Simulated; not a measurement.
**LiSi: structure types compared**

Aim: relax 2 candidate structures of LiSi by the same steps and rank them by energy.

Computed with an electronic-structure code (DFT PBE, scalar-relativistic, plane waves, PAW, unless a step's input says otherwise).

### 1 Starting point

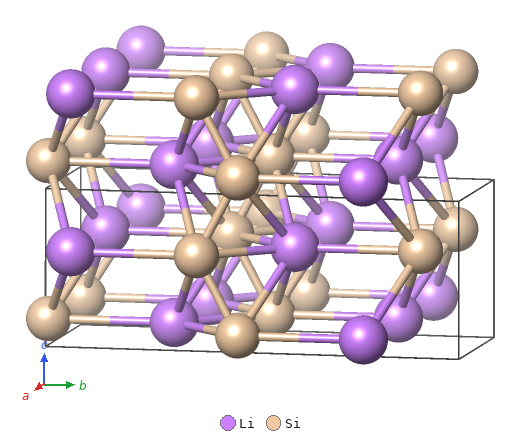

Start, viewed slightly off an axis; lithium purple, silicon light orange. 2×1×2 cells are drawn. The cell drawn here is the conventional one.

Coordinates:

```cif
data_structure
_symmetry_space_group_name_H-M 'Cmcm'
_symmetry_Int_Tables_number 63
_cell_length_a 3.6068
_cell_length_b 9.5165
_cell_length_c 3.5824
_cell_angle_alpha 90.000
_cell_angle_beta 90.000
_cell_angle_gamma 90.000
_cell_volume 122.96
loop_
_atom_site_label
_atom_site_type_symbol
_atom_site_symmetry_multiplicity
_atom_site_Wyckoff_symbol
_atom_site_fract_x
_atom_site_fract_y
_atom_site_fract_z
_atom_site_occupancy
Li1 Li 4 c 0.00000 0.14600 0.25000 1
Si1 Si 4 c 0.00000 0.45000 0.25000 1
```

This is candidate A: CrB type (Cmcm, No. 63).

### 2 Quick check of gap, pressure and forces (candidate A)

input.yaml reads:

```yaml
crystal:
  lattice:
    - [1.8033826038, -4.7582493702, 0.0]
    - [1.8033826038, 4.7582493702, 0.0]
    - [0.0, 0.0, 3.5823951725]
  atoms:
    - { symbol: Li, position: [0.854, 0.146, 0.75] }
    - { symbol: Li, position: [0.146, 0.854, 0.25] }
    - { symbol: Si, position: [0.55, 0.45, 0.75] }
    - { symbol: Si, position: [0.45, 0.55, 0.25] }
basis:
  ecutwfc: 420
kpoints:
  mp_grid: { grid: [6, 6, 6] }
hamiltonian:
  xc: pbe
scf:
  occupations: { method: gaussian, width: 0.1 }
  lower_state_search: "off"
output:
  forces: true
  stress: true
  eigenvalues: true
```

Started as:

```bash
dft run input.yaml --threads 1 --pin off --max-ram 2560MiB --backend cpu --events-out ev --progress --plain --runs-dir out
```

What it wrote, cut to the lines that bear on the results:

```text
Warning: RAYON_NUM_THREADS=1 ignored (pool sized by the plan → 1); use --threads N
[...]
Pseudopotentials: kind: paw
Pseudopotential: Li, paw, valence charge 3, recommended cutoff 420 eV (normal), Li.paw
Pseudopotential: Si, paw, valence charge 4, recommended cutoff 420 eV (normal), Si.paw
Functional definition: PBE
[...]
Crystal: 4 atoms, lattice volume = 61.481 Å³
Basis set: ecut = 420 eV, 1195 PW (Γ), exchange–correlation on 72×72×48 points (8 copies of the dense FFT grid, shifted against one another)
Bands: 11, of which v1, the nominal top of the filled ones, is band 7 counted from 1 (6 counted from 0)
Symmetry: 8 space group operations
Space group: Cmcm (ITA 63), of the structure as read, at distance tolerance 3.9e-5 Å
[...]
SCF converged after 7 iterations
Free energy (F): -1680.054469 eV
[...]
E sigma→0 (E₀):  -1680.047681 eV
Entropy (-TS):   -0.013577 eV (-3.394 meV/atom)
Fermi energy:    5.303447 eV
[...]
--- Forces (eV/Å), atoms counted from 1 ---
  atom   1  Li    -0.00000000     0.41416460     0.00000000
  atom   2  Li     0.00000000    -0.41416460     0.00000000
  atom   3  Si    -0.00000000    -4.95222281     0.00000000
  atom   4  Si     0.00000000     4.95222281     0.00000000
[...]
--- Stress (GPa, compression-positive) ---
        7.762595       0.000000      -0.000000
        0.000000      11.904640       0.000000
       -0.000000       0.000000      33.998322
  P = ⅓ Tr σ = 17.8885 GPa (178.885 kbar)
--- Band table (eV; the first three rows and the last of 52) ---
  k-point 0: bands = ["-40.5961", "-40.5860", "-6.4106", "1.3615", "2.2600", "3.2963", "4.1357", "6.3330", "8.1921", "9.1073", "10.8452"]
[...]
```

Wall time 5.4 s (1 thread of Intel Xeon Platinum 8259CL at 2.50GHz (Skylake/Cascade Lake), shared host); peak memory 0.39 GiB.

From the probe: pressure 17.9 GPa, largest force 4.95 eV/Å, gap on this mesh none (metal). With stress or forces this large, a rough relaxation on a coarse mesh goes ahead of the careful one.

### 3 Rough relaxation on the coarse mesh (candidate A)

Edit input.yaml of step 2 so:

```diff
@@ -23 +23,6 @@
   eigenvalues: true
+relax:
+  adjacent_minimum: "off"
+  f_tol: 0.04
+  max_steps: 70
+  cell: { stress_tol: 0.4 }
```

Started as:

```bash
dft run input.yaml --threads 1 --pin off --max-ram 2560MiB --backend cpu --events-out ev --progress --plain --runs-dir out
```

What it wrote:

```text
Warning: RAYON_NUM_THREADS=1 ignored (pool sized by the plan → 1); use --threads N
Engine: dft, x86_64-unknown-linux-gnu
Pseudopotentials: kind: paw
Pseudopotential: Li, paw, valence charge 3, recommended cutoff 420 eV (normal), Li.paw
Pseudopotential: Si, paw, valence charge 4, recommended cutoff 420 eV (normal), Si.paw
Functional definition: PBE
  parameter kappa = 0.804
  parameter beta = 0.06672455060314922
  exchange = pbe_x(kappa = kappa, mu = beta*pi^2/3)
  correlation = pbe_c(beta = beta)
Crystal: 4 atoms, lattice volume = 61.481 Å³
Basis set: ecut = 420 eV, 1195 PW (Γ), exchange–correlation on 72×72×48 points (8 copies of the dense FFT grid, shifted against one another)
Bands: 11, of which v1, the nominal top of the filled ones, is band 7 counted from 1 (6 counted from 0)
Symmetry: 8 space group operations
Space group: Cmcm (ITA 63), of the structure as read, at distance tolerance 3.9e-5 Å
k-points: 52 of 216
Non-local potential: Li, projectors of the file, l = 0: 3, l = 1: 2, l = 2: 1
Non-local potential: Si, projectors of the file, l = 0: 2, l = 1: 2, l = 2: 2
PAW form: soft (Blöchl's): semilocal exchange-correlation on the pseudo side does not see the compensation charge
PAW one-centre angular grid: Li, 110 points (default); XC on 64 Gauss nodes
PAW one-centre angular grid: Si, 110 points (default); XC on 64 Gauss nodes
Initial density: superposition of atomic densities (neutral atoms: chi_scale 0, normalization atom), corrected by the library's trained network
Initial wavefunctions: pseudopotential atomic-orbital guess
Functional: x = pbe(κ = 0.804, μ = 0.2195149727645171), c = pbe(β = 0.06672455060314922)
SCF iter   1: F=—  HF=-1680.056810 eV  |F-HF|=—  |Δ(HF+E_count)|=         —  Δρ=3.26e-3  dr2=1.07e-2  ethr=1.77e-3  ⟨swp⟩=5.6  Hψ=4082  notcnv=0
preconditioner: auto → none  [metal: Δε(μ)=0.023 eV  Ē_g=8.086 eV  σ=0.100 eV  W_gap=0.13  n_scr=8 (ndim 8)  ℏωp=15.0 eV  f_vac=0.000  D(μ)=2.52/eV (n_scr^D=26)  sad-step TF]
SCF iter   2: F=—  HF=-1680.055265 eV  |F-HF|=—  |Δ(HF+E_count)|=   1.55e-3  Δρ=1.85e-3  dr2=4.28e-3  ethr=7.67e-5  ⟨swp⟩=1.0  Hψ=988  notcnv=0
SCF iter   3: F=—  HF=-1680.054675 eV  |F-HF|=—  |Δ(HF+E_count)|=   5.89e-4  Δρ=7.58e-4  dr2=1.13e-3  ethr=3.05e-5  ⟨swp⟩=2.1  Hψ=739  notcnv=0
SCF iter   4: F=—  HF=-1680.054384 eV  |F-HF|=—  |Δ(HF+E_count)|=   2.92e-4  Δρ=1.94e-4  dr2=3.48e-5  ethr=8.05e-6  ⟨swp⟩=2.2  Hψ=756  notcnv=0
SCF iter   5: F=—  HF=-1680.054470 eV  |F-HF|=—  |Δ(HF+E_count)|=   8.56e-5  Δρ=4.00e-5  dr2=1.14e-6  ethr=2.49e-7  ⟨swp⟩=2.3  Hψ=796  notcnv=0
SCF iter   6: F=—  HF=-1680.054469 eV  |F-HF|=—  |Δ(HF+E_count)|=   2.56e-7  Δρ=1.47e-5  dr2=2.46e-7  ethr=8.18e-9  ⟨swp⟩=2.3  Hψ=770  notcnv=0
SCF iter   7: F=-1680.054469 eV  HF=-1680.054469 eV  |F-HF|=5.73e-10  |Δ(HF+E_count)|=   7.50e-8  Δρ=1.02e-6  dr2=1.23e-9  ethr=7.14e-10  ⟨swp⟩=5.5  Hψ=2591  notcnv=0
SCF 1 converged in 7 iterations: F = -1680.054469 eV  dr2 = 1.23e-9
relax step   1: F+E_penalty+E_count = -1680.05446923 eV  Δ(F+E_penalty+E_count) = +0.000e0 eV  max|allowed force component| = 4.952e0 eV/Å  Δτ_max = 0.0000 Å  P = +17.889 GPa  Ω = 61.481 Å³  (7 SCF iters, dr2 threshold 1.00e-7 eV, accepted)
Crystal: 4 atoms, lattice volume = 65.898 Å³
Basis set: ecut = 420 eV, 1289 PW (Γ), exchange–correlation on 72×72×48 points (8 copies of the dense FFT grid, shifted against one another)
Initial density: handed on by an earlier stage of this run
Initial wavefunctions: those handed on with the density
iter 1 solved again at ethr=2.19e-3 eV; its pass at ethr=3.10e-3 eV (dr2=3.06e-1 eV) is discarded
SCF iter   1: F=—  HF=-1681.466093 eV  |F-HF|=—  |Δ(HF+E_count)|=         —  Δρ=1.29e-2  dr2=3.06e-1  ethr=2.19e-3  ⟨swp⟩=1.0  Hψ=4660  notcnv=0
preconditioner: auto → none  [metal: Δε(μ)=0.025 eV  Ē_g=7.487 eV  σ=0.100 eV  W_gap=0.14  n_scr=8 (ndim 8)  ℏωp=14.5 eV  f_vac=0.000  D(μ)=1.01/eV (n_scr^D=2)]
SCF iter   2: F=—  HF=-1681.365642 eV  |F-HF|=—  |Δ(HF+E_count)|=   1.00e-1  Δρ=3.94e-3  dr2=2.07e-2  ethr=2.19e-3  ⟨swp⟩=2.7  Hψ=1052  notcnv=0
SCF iter   3: F=—  HF=-1681.359526 eV  |F-HF|=—  |Δ(HF+E_count)|=   6.12e-3  Δρ=1.88e-3  dr2=1.50e-3  ethr=1.48e-4  ⟨swp⟩=1.2  Hψ=995  notcnv=0  defer=1
SCF iter   4: F=—  HF=-1681.358839 eV  |F-HF|=—  |Δ(HF+E_count)|=   6.87e-4  Δρ=3.11e-4  dr2=4.38e-5  ethr=1.07e-5  ⟨swp⟩=1.7  Hψ=710  notcnv=0  defer=1
SCF iter   5: F=—  HF=-1681.358929 eV  |F-HF|=—  |Δ(HF+E_count)|=   9.00e-5  Δρ=3.70e-5  dr2=4.18e-7  ethr=3.13e-7  ⟨swp⟩=2.4  Hψ=810  notcnv=0  defer=1
SCF iter   6: F=-1681.358929 eV  HF=-1681.358929 eV  |F-HF|=6.35e-9  |Δ(HF+E_count)|=   2.31e-7  Δρ=5.84e-6  dr2=1.01e-8  ethr=2.86e-9  ⟨swp⟩=6.1  Hψ=2979  notcnv=0
SCF 2 converged in 6 iterations: F = -1681.358929 eV  dr2 = 1.01e-8
relax step   2: F+E_penalty+E_count = -1681.35892906 eV  Δ(F+E_penalty+E_count) = -1.304e0 eV  max|allowed force component| = 1.230e0 eV/Å  Δτ_max = 0.1669 Å  P = +3.284 GPa  Ω = 65.898 Å³  energy of the carried Pulay correction = -4.221e-4 eV  (6 SCF iters, dr2 threshold 4.00e-7 eV, accepted)
Crystal: 4 atoms, lattice volume = 66.573 Å³
Basis set: ecut = 420 eV, 1295 PW (Γ), exchange–correlation on 72×72×48 points (8 copies of the dense FFT grid, shifted against one another)
iter 1 solved again at ethr=9.84e-5 eV; its pass at ethr=3.10e-3 eV (dr2=1.38e-2 eV) is discarded
SCF iter   1: F=—  HF=-1681.390383 eV  |F-HF|=—  |Δ(HF+E_count)|=         —  Δρ=4.81e-3  dr2=1.42e-2  ethr=9.84e-5  ⟨swp⟩=1.0  Hψ=4560  notcnv=0
preconditioner: auto → none  [insulator: Δε(μ)=0.128 eV  Ē_g=7.393 eV  σ=0.100 eV  W_gap=0.60  n_scr=8 (ndim 8)  ℏωp=14.4 eV  f_vac=0.000  D(μ)=0.66/eV (n_scr^D=2)  ε∞_Penn≈4.8]
SCF iter   2: F=—  HF=-1681.387935 eV  |F-HF|=—  |Δ(HF+E_count)|=   2.45e-3  Δρ=2.12e-3  dr2=1.99e-3  ethr=9.84e-5  ⟨swp⟩=2.2  Hψ=783  notcnv=0
SCF iter   3: F=—  HF=-1681.388068 eV  |F-HF|=—  |Δ(HF+E_count)|=   1.33e-4  Δρ=5.58e-4  dr2=2.40e-4  ethr=1.42e-5  ⟨swp⟩=2.6  Hψ=813  notcnv=0
SCF iter   4: F=—  HF=-1681.388064 eV  |F-HF|=—  |Δ(HF+E_count)|=   3.91e-6  Δρ=1.54e-4  dr2=1.39e-5  ethr=1.71e-6  ⟨swp⟩=2.0  Hψ=749  notcnv=0
SCF iter   5: F=-1681.388065 eV  HF=-1681.388064 eV  |F-HF|=7.43e-8  |Δ(HF+E_count)|=   1.58e-7  Δρ=2.29e-5  dr2=1.95e-7  ethr=2.86e-9  ⟨swp⟩=4.4  Hψ=3295  notcnv=0
SCF 3 converged in 5 iterations: F = -1681.388065 eV  dr2 = 1.95e-7
relax step   3: F+E_penalty+E_count = -1681.38806456 eV  Δ(F+E_penalty+E_count) = -2.914e-2 eV  max|allowed force component| = 6.647e-1 eV/Å  Δτ_max = 0.1197 Å  P = +0.983 GPa  Ω = 66.573 Å³  energy of the carried Pulay correction = -4.840e-4 eV  (5 SCF iters, dr2 threshold 4.00e-7 eV, accepted)
Crystal: 4 atoms, lattice volume = 67.390 Å³
Basis set: ecut = 420 eV, 1309 PW (Γ), exchange–correlation on 72×72×48 points (8 copies of the dense FFT grid, shifted against one another)
iter 1 solved again at ethr=2.09e-5 eV; its pass at ethr=3.10e-3 eV (dr2=2.93e-3 eV) is discarded
SCF iter   1: F=—  HF=-1681.466128 eV  |F-HF|=—  |Δ(HF+E_count)|=         —  Δρ=2.17e-3  dr2=2.93e-3  ethr=2.09e-5  ⟨swp⟩=1.1  Hψ=4683  notcnv=0
preconditioner: auto → none  [metal: Δε(μ)=0.094 eV  Ē_g=7.426 eV  σ=0.100 eV  W_gap=0.49  n_scr=8 (ndim 8)  ℏωp=14.3 eV  f_vac=0.000  D(μ)=0.88/eV (n_scr^D=2)]
SCF iter   2: F=—  HF=-1681.465613 eV  |F-HF|=—  |Δ(HF+E_count)|=   5.15e-4  Δρ=9.65e-4  dr2=4.95e-4  ethr=2.09e-5  ⟨swp⟩=1.2  Hψ=607  notcnv=0
SCF iter   3: F=—  HF=-1681.465592 eV  |F-HF|=—  |Δ(HF+E_count)|=   2.14e-5  Δρ=1.56e-4  dr2=2.94e-5  ethr=3.54e-6  ⟨swp⟩=2.3  Hψ=801  notcnv=0
SCF iter   4: F=—  HF=-1681.465673 eV  |F-HF|=—  |Δ(HF+E_count)|=   8.10e-5  Δρ=4.94e-5  dr2=1.32e-6  ethr=2.10e-7  ⟨swp⟩=2.0  Hψ=763  notcnv=0
SCF iter   5: F=-1681.465673 eV  HF=-1681.465673 eV  |F-HF|=9.61e-9  |Δ(HF+E_count)|=   7.72e-8  Δρ=6.56e-6  dr2=1.67e-8  ethr=2.86e-9  ⟨swp⟩=5.1  Hψ=2886  notcnv=0
SCF 4 converged in 5 iterations: F = -1681.465673 eV  dr2 = 1.67e-8
relax step   4: F+E_penalty+E_count = -1681.46567268 eV  Δ(F+E_penalty+E_count) = -7.761e-2 eV  max|allowed force component| = 1.821e-1 eV/Å  Δτ_max = 0.0492 Å  P = +0.899 GPa  Ω = 67.390 Å³  energy of the carried Pulay correction = -5.581e-4 eV  (5 SCF iters, dr2 threshold 4.00e-7 eV, accepted)
Crystal: 4 atoms, lattice volume = 67.944 Å³
Basis set: ecut = 420 eV, 1317 PW (Γ), exchange–correlation on 72×72×48 points (8 copies of the dense FFT grid, shifted against one another)
iter 1 solved again at ethr=1.07e-6 eV; its pass at ethr=3.10e-3 eV (dr2=1.50e-4 eV) is discarded
SCF iter   1: F=—  HF=-1681.469109 eV  |F-HF|=—  |Δ(HF+E_count)|=         —  Δρ=3.47e-4  dr2=1.71e-4  ethr=1.07e-6  ⟨swp⟩=2.0  Hψ=4319  notcnv=0
preconditioner: auto → none  [insulator: Δε(μ)=0.117 eV  Ē_g=7.388 eV  σ=0.100 eV  W_gap=0.59  n_scr=8 (ndim 8)  ℏωp=14.2 eV  f_vac=0.000  D(μ)=0.83/eV (n_scr^D=2)  ε∞_Penn≈4.7]
SCF iter   2: F=—  HF=-1681.469130 eV  |F-HF|=—  |Δ(HF+E_count)|=   2.05e-5  Δρ=1.25e-4  dr2=9.49e-6  ethr=1.07e-6  ⟨swp⟩=2.0  Hψ=777  notcnv=0
SCF iter   3: F=—  HF=-1681.469126 eV  |F-HF|=—  |Δ(HF+E_count)|=   3.67e-6  Δρ=6.17e-5  dr2=1.63e-6  ethr=6.78e-8  ⟨swp⟩=2.4  Hψ=813  notcnv=0
SCF iter   4: F=-1681.469125 eV  HF=-1681.469125 eV  |F-HF|=1.44e-7  |Δ(HF+E_count)|=   7.19e-7  Δρ=2.38e-5  dr2=2.63e-7  ethr=2.86e-9  ⟨swp⟩=5.2  Hψ=2867  notcnv=0
SCF 5 converged in 4 iterations: F = -1681.469125 eV  dr2 = 2.63e-7
relax step   5: F+E_penalty+E_count = -1681.46912517 eV  Δ(F+E_penalty+E_count) = -3.452e-3 eV  max|allowed force component| = 6.259e-2 eV/Å  Δτ_max = 0.0051 Å  P = +0.391 GPa  Ω = 67.944 Å³  energy of the carried Pulay correction = -6.079e-4 eV  (4 SCF iters, dr2 threshold 4.00e-7 eV, accepted)
Crystal: 4 atoms, lattice volume = 68.448 Å³
iter 1 solved again at ethr=5.23e-7 eV; its pass at ethr=3.10e-3 eV (dr2=7.33e-5 eV) is discarded
SCF iter   1: F=—  HF=-1681.469996 eV  |F-HF|=—  |Δ(HF+E_count)|=         —  Δρ=2.79e-4  dr2=8.08e-5  ethr=5.23e-7  ⟨swp⟩=2.2  Hψ=4391  notcnv=0
preconditioner: auto → none  [insulator: Δε(μ)=0.150 eV  Ē_g=7.361 eV  σ=0.100 eV  W_gap=0.70  n_scr=8 (ndim 8)  ℏωp=14.2 eV  f_vac=0.000  D(μ)=0.86/eV (n_scr^D=2)  ε∞_Penn≈4.7]
SCF iter   2: F=—  HF=-1681.470055 eV  |F-HF|=—  |Δ(HF+E_count)|=   5.90e-5  Δρ=1.25e-4  dr2=8.16e-6  ethr=5.23e-7  ⟨swp⟩=2.0  Hψ=756  notcnv=0
SCF iter   3: F=—  HF=-1681.470053 eV  |F-HF|=—  |Δ(HF+E_count)|=   1.23e-6  Δρ=5.90e-5  dr2=1.62e-6  ethr=5.83e-8  ⟨swp⟩=1.9  Hψ=751  notcnv=0
SCF iter   4: F=-1681.470053 eV  HF=-1681.470053 eV  |F-HF|=2.46e-9  |Δ(HF+E_count)|=   5.40e-8  Δρ=3.18e-6  dr2=4.06e-9  ethr=2.86e-9  ⟨swp⟩=5.2  Hψ=2957  notcnv=0
SCF 6 converged in 4 iterations: F = -1681.470053 eV  dr2 = 4.06e-9
relax step   6: F+E_penalty+E_count = -1681.47005325 eV  Δ(F+E_penalty+E_count) = -9.281e-4 eV  max|allowed force component| = 7.619e-3 eV/Å  Δτ_max = 0.0033 Å  P = +0.031 GPa  Ω = 68.448 Å³  energy of the carried Pulay correction = -6.527e-4 eV  (4 SCF iters, dr2 threshold 4.00e-7 eV, accepted)
Basis set: ecut = 420 eV, 1317 PW (Γ), exchange–correlation on 72×72×50 points (8 copies of the dense FFT grid, shifted against one another)
Initial wavefunctions: pseudopotential atomic-orbital guess (no wavefunctions were taken with the density)
iter 1 solved again at ethr=8.55e-8 eV; its pass at ethr=3.10e-3 eV (dr2=1.20e-5 eV) is discarded
SCF iter   1: F=—  HF=-1681.471023 eV  |F-HF|=—  |Δ(HF+E_count)|=         —  Δρ=3.00e-4  dr2=1.77e-6  ethr=8.55e-8  ⟨swp⟩=2.8  Hψ=5419  notcnv=0
preconditioner: auto → none  [insulator: Δε(μ)=0.151 eV  Ē_g=7.362 eV  σ=0.100 eV  W_gap=0.70  n_scr=8 (ndim 8)  ℏωp=14.2 eV  f_vac=0.000  D(μ)=0.87/eV (n_scr^D=2)  ε∞_Penn≈4.7]
SCF iter   2: F=—  HF=-1681.471461 eV  |F-HF|=—  |Δ(HF+E_count)|=   4.37e-4  Δρ=1.50e-4  dr2=4.38e-7  ethr=1.27e-8  ⟨swp⟩=2.0  Hψ=921  notcnv=0
SCF iter   3: F=—  HF=-1681.471603 eV  |F-HF|=—  |Δ(HF+E_count)|=   1.43e-4  Δρ=5.69e-6  dr2=1.15e-8  ethr=3.13e-9  ⟨swp⟩=2.0  Hψ=934  notcnv=0
SCF iter   4: F=-1681.471603 eV  HF=-1681.471603 eV  |F-HF|=8.59e-10  |Δ(HF+E_count)|=   1.41e-7  Δρ=1.38e-6  dr2=2.14e-9  ethr=1.83e-11  ⟨swp⟩=5.5  Hψ=2439  notcnv=0
SCF 7 converged in 4 iterations: F = -1681.471603 eV  dr2 = 2.14e-9
relax step   7: F+E_penalty+E_count = -1681.47160325 eV  Δ(F+E_penalty+E_count) = -1.550e-3 eV  max|allowed force component| = 7.652e-3 eV/Å  Δτ_max = 0.0000 Å  P = +0.062 GPa  Ω = 68.448 Å³  stress off target by 7.61e-2 GPa  SCF on the basis re-selected at this cell (its energy is not comparable with the rows above)  (4 SCF iters)
basis re-selected at this cell: Δ(F+E_penalty+E_count) = -1.550e-3 eV, ΔP = +0.031 GPa vs the last step (what re-selecting the basis moved, of the pressure what is left beyond the Pulay correction that the steps carried, after the strain that the cell walked since its last selection, with what the two solves' SCF thresholds leave and, on support functions, any second-order correction that the steps lacked; it is no measure of the basis error at this ecutwfc). The dense FFT grid was sized anew with the basis: this SCF ran on 36×36×25 points, the steps before it on 36×36×24, so part of this shift can come from that change (see relax.cell in the input reference). This SCF's stress stands 7.61e-2 GPa from its target on what of the cell is left free (relax.cell.stress_tol is 4.00e-1 GPa) and its largest allowed force component is 7.65e-3 eV/Å (relax.f_tol is 4.00e-2 eV/Å): within both
SCF converged after 4 iterations
Free energy (F): -1681.471603 eV
Harris-Foulkes:  -1681.471603 eV  (|F-HF|=8.59e-10)
Internal energy: -1681.467264 eV  (E = F + TS)
E sigma→0 (E₀):  -1681.469434 eV
Entropy (-TS):   -0.004339 eV (-1.085 meV/atom)
Fermi energy:    4.282363 eV
--- Per-component energies (eV) ---
  E_band       = -162.952595
  E_kinetic    = 122.344208
  E_local      = -289.987408  (includes V_loc(G=0)·N_el)
  E_nonlocal   = -14.104184
  E_hartree    = 84.515867
  E_xc         = -131.222683
  E_vxc        = -120.266478  (∫ρ·V_xc dr)
  E_paw        = -1067.163262  (= ΣΔE_a)
  E_vpaw       = -29.970689  (= ΣTr[D̂ρ^β])
  E_aug_tail   = 0.000029  (compensation charges beyond the density's cutoff)
  E_ewald      = -385.849831
  E_smearing   = -0.004339  (= −TS)
  E_closure    = -0.000000  (closes the sum)
  Σ components = -1681.471603   (vs F -1681.471603, Δ=0.00e0)
--- Forces (eV/Å), atoms counted from 1 ---
  atom   1  Li     0.00000000    -0.00765216     0.00000000
  atom   2  Li     0.00000000     0.00765216     0.00000000
  atom   3  Si    -0.00000000     0.00016271     0.00000000
  atom   4  Si     0.00000000    -0.00016271     0.00000000
  max |Σ_I F_I| component: 0.00e0 eV/Å
--- Stress (GPa, compression-positive) ---
        0.075969       0.000000       0.000000
        0.000000       0.034120       0.000000
        0.000000       0.000000       0.076083
  P = ⅓ Tr σ = 0.0621 GPa (0.621 kbar)
--- Band table (eV; the first three rows and the last of 52) ---
  k-point 0: bands = ["-41.4454", "-41.4380", "-5.9504", "0.5154", "2.1114", "2.8662", "3.4990", "6.2707", "6.5908", "7.3363", "9.6523"]
  k-point 1: bands = ["-41.4448", "-41.4383", "-5.6764", "0.0372", "1.9607", "2.3015", "3.7685", "6.7971", "7.3723", "8.2872", "8.5740"]
  k-point 2: bands = ["-41.4431", "-41.4394", "-4.8605", "-1.7475", "2.1301", "2.7311", "4.5663", "6.5130", "6.9853", "7.4472", "8.3475"]
  k-point 51: bands = ["-41.4410", "-41.4410", "-3.3050", "-3.3050", "1.2254", "1.2254", "5.4181", "5.4181", "9.0063", "9.0063", "10.6175"]
--- Relaxed structure (6 steps of the walk, 6 accepted, 1 SCFs on fresh bases) ---
  F+E_penalty+E_count = -1681.47160325 eV   max|allowed force component| = 7.652e-3 eV/Å   (the final SCF, on the basis selected at the relaxed cell)
  cell:  # Å, volume = 68.4478 Å³
    - [1.9671641905537651, -4.699742272934536, 1.0739852557536086e-33]
    - [1.9671641905537651, 4.699742272934536, -3.8019821295568026e-33]
    - [-2.7095644625591276e-33, -1.8355114101206997e-33, 3.701814230286244]
  atoms:
    - { symbol: Li, position: [0.8582873889192997, 0.14171261108070038, 0.7499999999999999] }
    - { symbol: Li, position: [0.14171261108070038, 0.8582873889192997, 0.24999999999999997] }
    - { symbol: Si, position: [0.5758247233659872, 0.424175276634013, 0.7499999999999999] }
    - { symbol: Si, position: [0.424175276634013, 0.5758247233659872, 0.24999999999999997] }
```

It took 32 s on 1 thread of Intel Xeon Platinum 8259CL at 2.50GHz (Skylake/Cascade Lake), shared host; peak memory 0.41 GiB.

The steps of the relaxation:

```
step  energy from step 1 (eV/cell)  largest force component (eV/Å)  pressure (GPa)  volume (Å³)
   1                        0.0000                          4.9522           17.89        61.48
   2                       -1.3045                          1.2300            3.28        65.90
   3                       -1.3336                          0.6647            0.98        66.57
   4                       -1.4112                          0.1821            0.90        67.39
   5                       -1.4147                          0.0626            0.39        67.94
   6                       -1.4156                          0.0076            0.03        68.45
   7                       -1.4171                          0.0077            0.06        68.45
```

Step 1 is the start. Step 7 repeats the geometry before it on a plane-wave basis chosen anew for that cell, so its energy need not be comparable with the rows above.

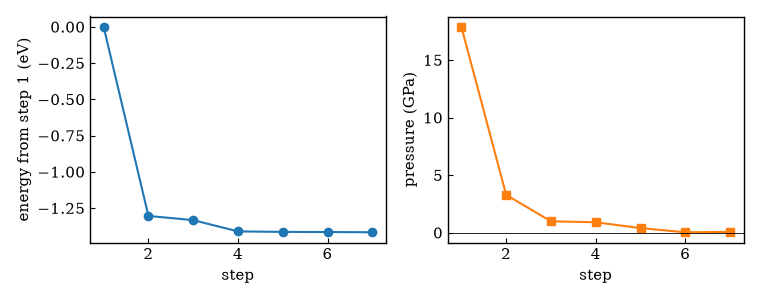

Energy and pressure along the relaxation.

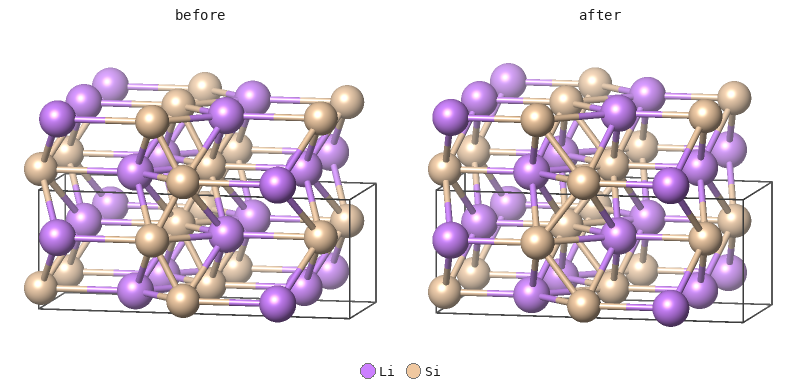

Before and after, at one scale.

Lengths and angles in the start's conventional setting:

|  | before | after | change |
| --- | --- | --- | --- |
| a (Å) | 3.607 | 3.934 | +9.1 % |
| b (Å) | 9.516 | 9.399 | -1.2 % |
| c (Å) | 3.582 | 3.702 | +3.3 % |
| volume (Å³/atom) | 15.37 | 17.11 | +11.3 % |
| shortest distance (Å) | 2.028 | 2.336 | +15.2 % |
| space group (0.01 Å) | Cmcm | Cmcm | same |

The run keeps the 8 symmetry operations of the start, so it could not have lowered the symmetry.

[end of part 1 of 4]
